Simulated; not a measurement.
**Wannier-function calculation of CuI**

CuI (P6₃mc, 4 atoms in the cell), computed with maximally localised Wannier functions of HSE06 bands, plane waves, PAW, no spin polarisation (unnamed code).

The structure was built on a prototype by a generator. The geometry comes from this level: r2SCAN. It belongs to a series of runs on one base structure; here: anion s p.

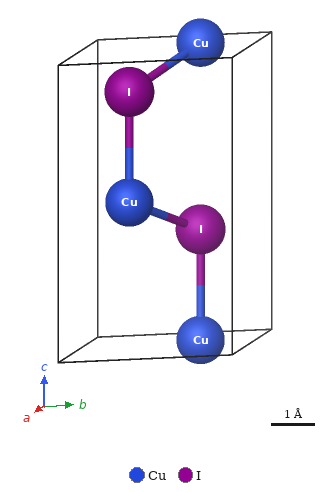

Fig. 1: The structure (ball-and-stick view of the cell of the calculation, seen slightly off an axis). An atom can appear more than once, as a periodic image.

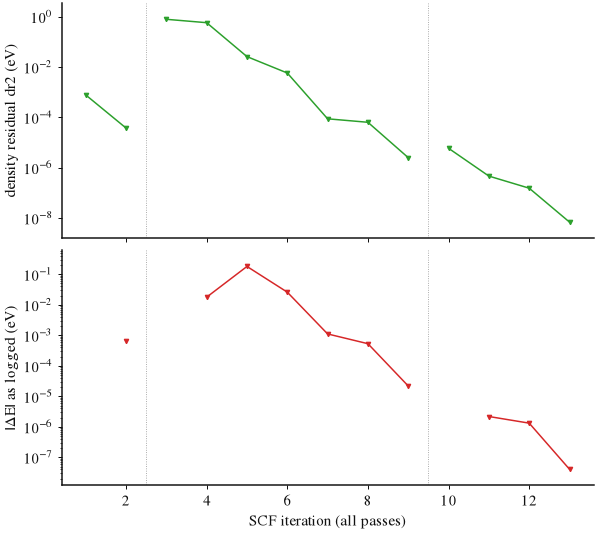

Fig. 2: Convergence of the self-consistent field: density residual dr2 and size of the energy change against the SCF iteration. The run starts with a semilocal functional; after that each stretch between dotted lines is one SCF of the hybrid functional between two exact rebuilds of the exchange operator by the outer loop. Early passes are stopped at a loose threshold. The passes take 2, 7 and 4 iterations.

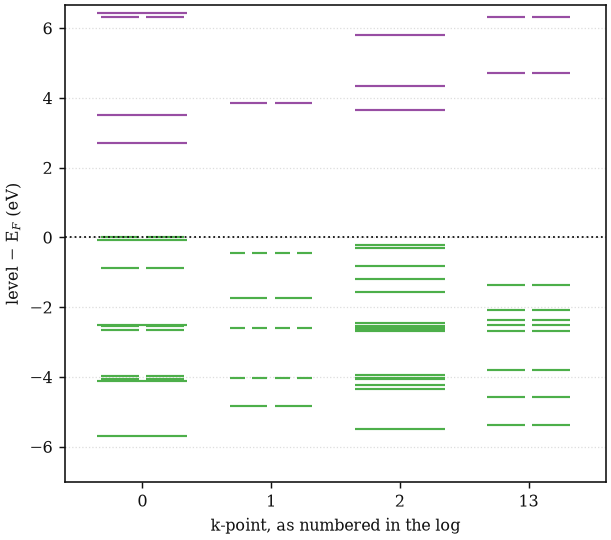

Fig. 3: Kohn–Sham levels near the Fermi level (dotted) at the few k-points that the log prints; levels within 0.02 eV of each other stand side by side. Among these points the highest filled and lowest empty levels are 2.71 eV apart, which is the gap on the mesh.

These pictures come from the run below.

Input:
```yaml
crystal:
  lattice:
    - [4.2464565434, 0.0, 0.0]
    - [-2.1232282717, 3.6775392427, 0.0]
    - [0.0, 0.0, 7.0005586693]
  atoms:
    - { symbol: Cu, position: [0.3333333333, 0.6666666667, 0.0015351594] }
    - { symbol: Cu, position: [0.6666666667, 0.3333333333, 0.5015351594] }
    - { symbol: I, position: [0.3333333333, 0.6666666667, 0.3734648406] }
    - { symbol: I, position: [0.6666666667, 0.3333333333, 0.8734648406] }
kpoints:
  mp_grid: { grid: [6, 6, 2] }
  band_path:
    path:
      - [0.0, 0.0, 0.0]
      - [0.5, 0.0, 0.0]
      - [0.3333333333, 0.3333333333, 0.0]
      - [0.0, 0.0, 0.5]
      - [0.5, 0.0, 0.5]
      - [0.3333333333, 0.3333333333, 0.5]
    npoints: 1
hamiltonian:
  xc: hse06
scf:
  occupations: { method: fixed }
  n_extra_bands: 6
output:
  forces: false
  stress: false
  eigenvalues: true
  wannier:
    kmesh: [6, 6, 2]
    projections: [{ species: I, l: s, shell: 5 }, { species: I, l: p, shell: 5 }]
    minimise: true
    write_hr: true
    conv_tol: 1.0e-08
    max_iter: 3000
```

File wannier.win:
```
! dft wannier90 interface
! projections by site (counted from 0) and shell: 2 5S, 3 5S, 2 5P, 3 5P
! states of the run's bands (counted from 1): 19-20, combinations of 21-36
! their least projectability: 0.8205
num_bands = 8
num_wann  = 8
num_iter  = 2000
conv_tol = 1e-8
conv_window = 5
guiding_centres = true
shell_list = 2 1
write_hr = true

begin unit_cell_cart
Ang
        4.246456543428257                      0.0                      0.0
      -2.1232282717141286       3.6775392426755285                      0.0
                      0.0                      0.0             7.0005586693
end unit_cell_cart

begin atoms_frac
Cu        0.3333333333333333       0.6666666666666666             0.0015351594
Cu        0.6666666666666666       0.3333333333333333             0.5015351594
I         0.3333333333333333       0.6666666666666666             0.3734648406
I         0.6666666666666666       0.3333333333333333             0.8734648406
end atoms_frac

mp_grid = 6 6 2
```

Run as:
```bash
dft run input.yaml --threads 4 --pin off --max-ram 3686MiB --backend cpu --events-out ev --progress --plain --runs-dir out
```

What the program printed:
```
scf.n_extra_bands = 6 over 36 filled bands (N_el = 72.0): the run solves 42 bands
Engine: dft, aarch64-unknown-linux-gnu
Pseudopotentials: kind: paw
Pseudopotential: Cu, paw, valence charge 19, recommended cutoff 420 eV (normal), Cu.paw
Pseudopotential: I, paw, valence charge 17, recommended cutoff 420 eV (normal), I.paw
Functional definition: HSE06
  parameter a = 0.25
  parameter omega = 0.11/bohr
  exchange = pbe_x - a*pbe_x_sr(omega) + a*exact_x_sr(omega)
  correlation = pbe_c
davidson cushion auto → on  (no smearing: the cushion is to keep the highest requested band from converging to the state above it; pin scf.eigensolver.cushion to override)
Crystal: 4 atoms, lattice volume = 109.324 Å³
Basis set: ecut = 420 eV, 2105 PW (Γ)
Bands: 42, of which v1, the nominal top of the filled ones, is band 36 counted from 1 (35 counted from 0)
Symmetry: 12 space group operations
Space group: P63mc (ITA 186), of the structure as read, at distance tolerance 4.8e-5 Å
k-points: 14 of 72
Non-local potential: Cu, projectors of the file, l = 0: 3, l = 1: 2, l = 2: 3, l = 3: 1
Non-local potential: I, projectors of the file, l = 0: 2, l = 1: 2, l = 2: 2, l = 3: 2
PAW form: soft (Blöchl's): semilocal exchange-correlation on the pseudo side does not see the compensation charge
PAW frozen core: Cu, regenerated for the run's functional, and the local potential with it (the file was generated under x = pbe(κ = 0.804, μ = 0.2195149727645171), c = pbe(β = 0.06672455060314922))
PAW frozen core: I, regenerated for the run's functional, and the local potential with it (the file was generated under x = pbe(κ = 0.804, μ = 0.2195149727645171), c = pbe(β = 0.06672455060314922))
PAW one-centre angular grid: Cu, 590 points (default); XC on 64 Gauss nodes
PAW one-centre angular grid: I, 590 points (default); XC on 96 Gauss nodes
Initial density: superposition of atomic densities (neutral atoms: chi_scale 0, normalization atom), corrected by the library's trained network
Initial wavefunctions: pseudopotential atomic-orbital guess
Functional: x = pbe(κ = 0.804, μ = 0.2195149727645171), c = pbe(β = 0.06672455060314922), warm-up for x = pbe(κ = 0.804, μ = 0.2195149727645171) + 0.25 (exact − pbe) at short range (hse, ω = 0.20786987370883472 Å⁻¹), c = pbe(β = 0.06672455060314922); HSE06 as pw.x's `hse` composes it (authors' and Libxc's form: `xc: wpbeh`)
SCF iter   1: F=—  HF=-28276.712677 eV  |F-HF|=—  |Δ(HF+E_count)|=         —  Δρ=7.43e-4  dr2=7.79e-4  ethr=1.77e-3  ⟨swp⟩=8.6  Hψ=2697  notcnv=0
preconditioner: auto → none  [insulator: Δε(μ)=1.212 eV  Ē_g=8.405 eV  n_scr=34 (ndim 8)  ℏωp=21.3 eV  f_vac=0.168]
iter 2 solved again at ethr=5.24e-8 eV; its pass at ethr=1.08e-6 eV (dr2=3.77e-5 eV) is discarded
SCF iter   2: F=-28276.713417 eV  HF=-28276.713342 eV  |F-HF|=7.51e-5  |Δ(HF+E_count)|=   6.64e-4  Δρ=2.79e-4  dr2=3.76e-5  ethr=5.24e-8  ⟨swp⟩=3.1  Hψ=3803  notcnv=0
SCF 1 stopped early in 2 iterations: F = -28276.713417 eV  dr2 = 3.76e-5
  greatest PAW one-centre occupation: 1.000 electrons in one spin orbital (limit 2), on the Cu atom at site 1 (counted from 0), in its partial waves of l = 0
Initial density: handed on by an earlier stage of this run
Initial wavefunctions: those handed on with the density
Functional: x = pbe(κ = 0.804, μ = 0.2195149727645171) + 0.25 (exact − pbe) at short range (hse, ω = 0.20786987370883472 Å⁻¹), c = pbe(β = 0.06672455060314922); HSE06 as pw.x's `hse` composes it (authors' and Libxc's form: `xc: wpbeh`)
Exchange kernel: α = 0.2500, screened, ω = 0.2079 Å⁻¹, Wigner–Seitz truncation, v(0) = 1036.7032 eV·Å³, q-mesh 6×6×2, nearest image of the exchange supercell L = 14.00 Å, pair-density grid 20×20×32, without the augmentation charges, whose exchange is taken in its separable form by FFT convolution over the k-point mesh (sized by the pseudopotential files, 25×25×48 at the most), smooth part of the exact exchange by density-matrix convolution
Frozen-core exchange: fock
SCF iter   1: F=—  HF=-28285.018567 eV  |F-HF|=—  |Δ(HF+E_count)|=         —  Δρ=3.26e-2  dr2=7.87e-1  ethr=5.23e-7  ⟨swp⟩=7.5  Hψ=3210  notcnv=0
preconditioner: auto → none  [insulator: Δε(μ)=2.920 eV  Ē_g=10.566 eV  n_scr=34 (ndim 8)  ℏωp=21.3 eV  f_vac=0.168]
SCF iter   2: F=—  HF=-28285.036399 eV  |F-HF|=—  |Δ(HF+E_count)|=   1.78e-2  Δρ=2.73e-2  dr2=5.77e-1  ethr=5.23e-7  ⟨swp⟩=6.3  Hψ=2747  notcnv=0
SCF iter   3: F=—  HF=-28284.855570 eV  |F-HF|=—  |Δ(HF+E_count)|=   1.81e-1  Δρ=5.65e-3  dr2=2.59e-2  ethr=5.23e-7  ⟨swp⟩=6.0  Hψ=2535  notcnv=0
SCF iter   4: F=—  HF=-28284.881564 eV  |F-HF|=—  |Δ(HF+E_count)|=   2.60e-2  Δρ=2.83e-3  dr2=5.78e-3  ethr=5.23e-7  ⟨swp⟩=4.4  Hψ=2314  notcnv=0
SCF iter   5: F=—  HF=-28284.880450 eV  |F-HF|=—  |Δ(HF+E_count)|=   1.11e-3  Δρ=1.54e-4  dr2=8.75e-5  ethr=5.23e-7  ⟨swp⟩=4.0  Hψ=1954  notcnv=0
SCF iter   6: F=—  HF=-28284.880982 eV  |F-HF|=—  |Δ(HF+E_count)|=   5.31e-4  Δρ=2.14e-4  dr2=6.36e-5  ethr=3.24e-8  ⟨swp⟩=4.4  Hψ=2193  notcnv=0
SCF iter   7: F=-28284.880959 eV  HF=-28284.880960 eV  |F-HF|=3.87e-7  |Δ(HF+E_count)|=   2.18e-5  Δρ=2.70e-5  dr2=2.50e-6  ethr=3.24e-8  ⟨swp⟩=4.0  Hψ=1686  notcnv=0
SCF 2 stopped early in 7 iterations: F = -28284.880959 eV  dr2 = 2.50e-6
  greatest PAW one-centre occupation: 1.000 electrons in one spin orbital (limit 2), on the Cu atom at site 1 (counted from 0), in its partial waves of l = 1
hybrid outer 1: dexx = +3.294e-2 eV, tail = 2.22e-4 eV
Exchange kernel: α = 0.2500, screened, ω = 0.2079 Å⁻¹, Wigner–Seitz truncation, v(0) = 1036.7032 eV·Å³, q-mesh 6×6×2, nearest image of the exchange supercell L = 14.00 Å, pair-density grid 20×20×32, without the augmentation charges, whose exchange is taken in its separable form by FFT convolution over the k-point mesh (sized by the pseudopotential files, 25×25×48 at the most), smooth part of the exact exchange by density-matrix convolution
Frozen-core exchange: fock
SCF iter   1: F=—  HF=-28284.880596 eV  |F-HF|=—  |Δ(HF+E_count)|=         —  Δρ=1.10e-4  dr2=5.89e-6  ethr=1.54e-6  ⟨swp⟩=3.1  Hψ=1393  notcnv=0
preconditioner: auto → none  [insulator: Δε(μ)=2.707 eV  Ē_g=10.205 eV  n_scr=34 (ndim 8)  ℏωp=21.3 eV  f_vac=0.176]
iter 2 solved again at ethr=3.64e-10 eV; its pass at ethr=7.75e-9 eV (dr2=2.62e-7 eV) is discarded
SCF iter   2: F=—  HF=-28284.880598 eV  |F-HF|=—  |Δ(HF+E_count)|=   2.18e-6  Δρ=2.35e-5  dr2=4.63e-7  ethr=3.64e-10  ⟨swp⟩=2.0  Hψ=3429  notcnv=0
SCF iter   3: F=—  HF=-28284.880599 eV  |F-HF|=—  |Δ(HF+E_count)|=   1.32e-6  Δρ=9.40e-6  dr2=1.53e-7  ethr=3.64e-10  ⟨swp⟩=4.5  Hψ=1836  notcnv=0  defer=2
SCF iter   4: F=-28284.880599 eV  HF=-28284.880599 eV  |F-HF|=1.01e-8  |Δ(HF+E_count)|=   4.06e-8  Δρ=1.84e-6  dr2=6.86e-9  ethr=1.76e-10  ⟨swp⟩=3.0  Hψ=1502  notcnv=0
SCF 3 converged in 4 iterations: F = -28284.880599 eV  dr2 = 6.86e-9
hybrid outer 2: dexx = +1.544e-6 eV, tail = 1.66e-7 eV, Δε = 6.06e-3 eV (about 2.56e-4 eV left of the loop's levels)
NSCF: frozen V_eff on 6 k-points
NSCF: frozen V_eff on 17 k-points
the Wannier pass solved 17 of the 72 points of its mesh, and has the states at the others by symmetry: states obtained by the crystal's operations at points that were solved too leave a residual of 4.97e-13 eV (read by the count's bands and the next), within 6.67e-6 eV
hybrid SCF converged: 2 outer / 11 inner (+2 warm-up), last move |dexx| = 1.54e-6 eV, tail = 1.66e-7 eV
Stability not checked: this state was not tested for a lower state beside it, because the functional holds exact exchange (a hybrid, or Hartree-Fock), whose exchange loop this test does not read (fock_operator; see scf.lower_state_search)
Free energy (F): -28284.880599 eV
Frozen-core exchange: fock
Harris-Foulkes:  -28284.880599 eV  (|F-HF|=1.01e-8)
Internal energy: -28284.880599 eV  (E = F + TS)
E sigma→0 (E₀):  -28284.880599 eV
Fermi energy:    7.471599 eV
--- Per-component energies (eV) ---
  E_band       = -1906.469653
  E_kinetic    = 980.653597
  E_local      = -15227.819181  (includes V_loc(G=0)·N_el)
  E_nonlocal   = 647.862110
  E_hartree    = 7106.397841
  E_xc         = -346.115269
  E_vxc        = -384.586752  (∫ρ·V_xc dr)
  E_exx        = -319.690063  (= α·E_x^exact, valence–valence)
  E_paw        = -12774.290702  (= ΣΔE_a)
  E_vpaw       = -1496.001777  (= ΣTr[D̂ρ^β])
  E_aug_tail   = 0.000665  (compensation charges beyond the density's cutoff)
  E_ewald      = -8350.714024
  E_core_change = -1.165574  (= ΣΔE_core)
  E_smearing   = -0.000000  (= −TS)
  E_closure    = -0.000000  (closes the sum)
  Σ components = -28284.880599   (vs F -28284.880599, Δ=0.00e0)
--- Band table (eV; the first three rows and the last of 14) ---
  k-point 0: bands = ["-109.2041", "-109.2041", "-65.0661", "-65.0656", "-65.0636", "-65.0636", "-65.0635", "-65.0635", "-40.3557", "-40.3556", "-40.3528", "-40.3528", "-40.3527", "-40.3527", "-40.3464", "-40.3464", "-40.3462", "-40.3462", "-7.3781", "-6.7357", "1.7824", "3.3684", "3.4146", "3.4146", "3.5016", "3.5016", "4.8246", "4.8246", "4.9177", "4.9177", "4.9527", "6.6063", "6.6063", "7.3855", "7.4716", "7.4716", "10.1794", "10.9929", "13.7814", "13.7814", "13.8912", "14.9877"]
  k-point 1: bands = ["-109.2042", "-109.2042", "-65.0658", "-65.0658", "-65.0636", "-65.0636", "-65.0636", "-65.0636", "-40.3557", "-40.3557", "-40.3528", "-40.3528", "-40.3528", "-40.3528", "-40.3463", "-40.3463", "-40.3463", "-40.3463", "-7.0781", "-7.0781", "2.6253", "2.6253", "3.4467", "3.4467", "3.4467", "3.4467", "4.8825", "4.8825", "4.8825", "4.8825", "5.7476", "5.7476", "7.0170", "7.0170", "7.0170", "7.0170", "11.3371", "11.3371", "14.1738", "14.1738", "14.1738", "14.1738"]
  k-point 2: bands = ["-109.2042", "-109.2041", "-65.0661", "-65.0656", "-65.0636", "-65.0635", "-65.0635", "-65.0634", "-40.3557", "-40.3556", "-40.3529", "-40.3528", "-40.3527", "-40.3526", "-40.3464", "-40.3463", "-40.3462", "-40.3462", "-7.2452", "-6.6633", "1.9787", "3.1268", "3.2344", "3.4065", "3.4329", "3.5270", "4.7773", "4.8204", "4.8636", "4.9288", "5.0122", "5.9088", "6.2808", "6.6397", "7.1648", "7.2606", "11.1327", "11.8052", "13.2707", "14.1553", "14.1798", "14.8978"]
  k-point 13: bands = ["-109.2042", "-109.2042", "-65.0658", "-65.0658", "-65.0634", "-65.0634", "-65.0632", "-65.0632", "-40.3554", "-40.3554", "-40.3527", "-40.3527", "-40.3526", "-40.3526", "-40.3461", "-40.3461", "-40.3461", "-40.3461", "-6.5523", "-6.5523", "2.0855", "2.0855", "2.8837", "2.8837", "3.6599", "3.6599", "4.7879", "4.7879", "4.9594", "4.9594", "5.1001", "5.1001", "5.3971", "5.3971", "6.1129", "6.1129", "12.1782", "12.1782", "13.7775", "13.7775", "14.9169", "14.9169"]
Wannier search: line search 1 of at most 3000: gauge-dependent spread (as the search counts it) 4.7784126 Å², largest recent change 2.4e-1 Å² and fall left 4.3e-2 Å² against conv_tol 1.0e-8 Å², 0 stops escaped
```

File bands.tsv:
```
# k_distance	band_0	band_1	band_2	band_3	band_4	band_5	band_6	band_7	band_8	band_9	band_10	band_11	band_12	band_13	band_14	band_15	band_16	band_17	band_18	band_19	band_20	band_21	band_22	band_23	band_24	band_25	band_26	band_27	band_28	band_29	band_30	band_31	band_32	band_33	band_34	band_35	band_36	band_37	band_38	band_39	band_40	band_41
# fermi_ev = 7.471599
# lock_threshold_ev = 1e-6
# [0, 0, 0] at k_distance = 0.000000
# [0.5, 0, 0] at k_distance = 0.854265
# [0.3333333333, 0.3333333333, 0] at k_distance = 1.347475
# [0, 0, 0.5] at k_distance = 2.431178
# [0.5, 0, 0.5] at k_distance = 3.285443
# [0.3333333333, 0.3333333333, 0.5] at k_distance = 3.778653
# levels_relative_to = fermi_ev
# free_energy_ev = -28284.880599
# largest_residual_norms_ev = 6.028e-5 6.495e-5 1.634e-4 1.813e-4 1.895e-4 1.743e-4 1.577e-4 1.687e-4 1.241e-4 1.284e-4 1.164e-4 1.227e-4 1.180e-4 1.317e-4 1.101e-4 1.162e-4 1.184e-4 1.262e-4 2.759e-4 5.398e-4 9.431e-4 8.261e-4 1.062e-3 1.084e-3 9.294e-4 1.079e-3 8.937e-4 6.996e-4 8.351e-4 6.087e-4 5.698e-4 6.937e-4 7.905e-4 9.392e-4 9.745e-4 9.412e-4 1.872e-3 1.903e-3 1.559e-3 1.616e-3 1.635e-3 1.711e-3
0.000000	-116.675727	-116.675665	-72.537686	-72.537181	-72.535225	-72.535225	-72.535109	-72.535109	-47.827346	-47.827220	-47.824432	-47.824432	-47.824266	-47.824266	-47.818019	-47.818019	-47.817823	-47.817823	-14.849681	-14.207268	-5.689217	-4.103191	-4.056972	-4.056972	-3.970000	-3.970000	-2.646978	-2.646978	-2.553853	-2.553853	-2.518921	-0.865311	-0.865311	-0.086116	0.000000	0.000000	2.707825	3.521327	6.309848	6.309848	6.419632	7.516127
0.854265	-116.675786	-116.675778	-72.537533	-72.537359	-72.535132	-72.534979	-72.534815	-72.534778	-47.827051	-47.827049	-47.824507	-47.824375	-47.824274	-47.824037	-47.817893	-47.817840	-47.817675	-47.817512	-14.198145	-13.976764	-5.532698	-5.189352	-4.461084	-4.073410	-3.982300	-3.865728	-2.700656	-2.591501	-2.565139	-2.506094	-2.430060	-2.402017	-2.226343	-2.024361	-1.274993	-0.845481	3.989149	4.419180	5.271391	6.802372	7.500014	8.024438
1.347475	-116.675783	-116.675783	-72.537439	-72.537439	-72.535011	-72.535011	-72.534833	-72.534717	-47.827017	-47.827017	-47.824356	-47.824356	-47.824338	-47.824108	-47.817765	-47.817712	-47.817712	-47.817627	-14.029067	-14.029067	-4.912202	-4.912202	-4.717615	-4.472207	-4.217841	-4.217841	-2.731758	-2.695372	-2.695372	-2.649660	-2.416201	-2.252014	-2.252014	-1.735543	-1.735543	-1.551057	4.422682	6.091991	6.091991	7.884496	7.934158	7.934158
2.431178	-116.675749	-116.675749	-72.537437	-72.537437	-72.535198	-72.535198	-72.535198	-72.535198	-47.827314	-47.827314	-47.824361	-47.824361	-47.824361	-47.824361	-47.817934	-47.817934	-47.817934	-47.817934	-14.549680	-14.549680	-4.846249	-4.846249	-4.024897	-4.024897	-4.024897	-4.024897	-2.589088	-2.589088	-2.589088	-2.589088	-1.723985	-1.723985	-0.454608	-0.454608	-0.454608	-0.454608	3.865465	3.865465	6.702248	6.702248	6.702248	6.702248
3.285443	-116.675751	-116.675751	-72.537432	-72.537432	-72.535037	-72.535037	-72.534807	-72.534807	-47.827064	-47.827064	-47.824423	-47.824423	-47.824140	-47.824140	-47.817863	-47.817863	-47.817584	-47.817584	-14.085356	-14.085356	-5.674861	-5.674861	-4.009045	-4.009045	-3.936847	-3.936847	-2.548163	-2.548163	-2.524078	-2.524078	-2.489998	-2.489998	-1.462527	-1.462527	-1.459370	-1.459370	3.867554	3.867554	5.313361	5.313361	8.570968	8.570968
3.778653	-116.675774	-116.675774	-72.537443	-72.537443	-72.535015	-72.535015	-72.534771	-72.534771	-47.827024	-47.827024	-47.824339	-47.824339	-47.824221	-47.824221	-47.817709	-47.817709	-47.817697	-47.817697	-14.023942	-14.023942	-5.386134	-5.386134	-4.587870	-4.587870	-3.811658	-3.811658	-2.683708	-2.683708	-2.512245	-2.512245	-2.371473	-2.371473	-2.074496	-2.074496	-1.358697	-1.358697	4.706554	4.706554	6.305882	6.305882	7.445279	7.445279
```

Results in brief:

- outcome: converged
- space group (tolerance 0.01 Å): P6₃mc (186)
- electrons treated: 72
- free energy: −28284.8806 eV
- total spread of the Wannier functions: 19.846 Å²
- Fermi energy: 7.472 eV
- gap on the k-point mesh: 2.71 eV
- hardware: 4 threads of Arm Neoverse V2, 24 GiB of memory available, shared host
- wall time: 2.7 min (CPU time 9.7 min)
- peak memory: 2.1 GiB
